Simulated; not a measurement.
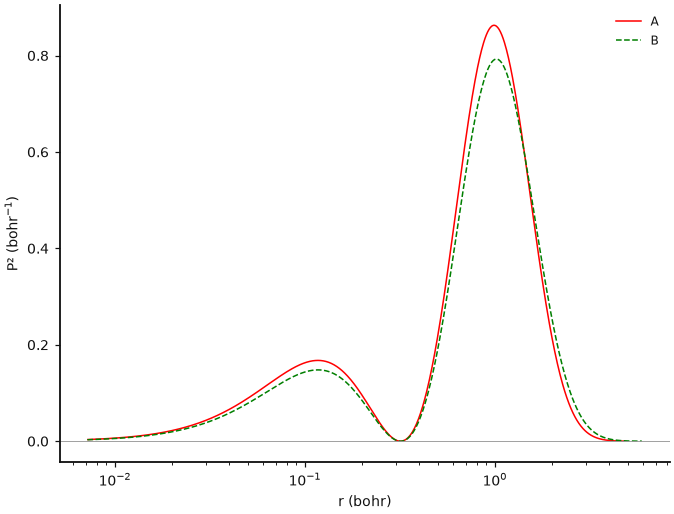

Two charge states of nitrogen were computed: N in [He] 2s2 2p3 (2p: 2 up, 1 down); N⁺ in [He] 2s2 2p2 (both spins equally filled). Theory: scalar-relativistic Kohn-Sham, PBE, spin-polarised, spherical densities, point nucleus (computed with the in-house radial solver).

The plot shows P² of the 2s down orbital in both runs (large components where relativistic).

Which curve belongs to which run?

A is N⁺ in [He] 2s2 2p2 (both spins equally filled) (⟨r⟩ = 1.24 bohr, eigenvalue −32.5 eV); B is N in [He] 2s2 2p3 (2p: 2 up, 1 down) (⟨r⟩ = 1.33 bohr, eigenvalue −17.7 eV). Fewer electrons screen less, so the orbital shrinks.

Run times: of two timed runs behind this, the shorter took 0.11 s of wall time and the longer 0.12 s, on one thread (processor not recorded).
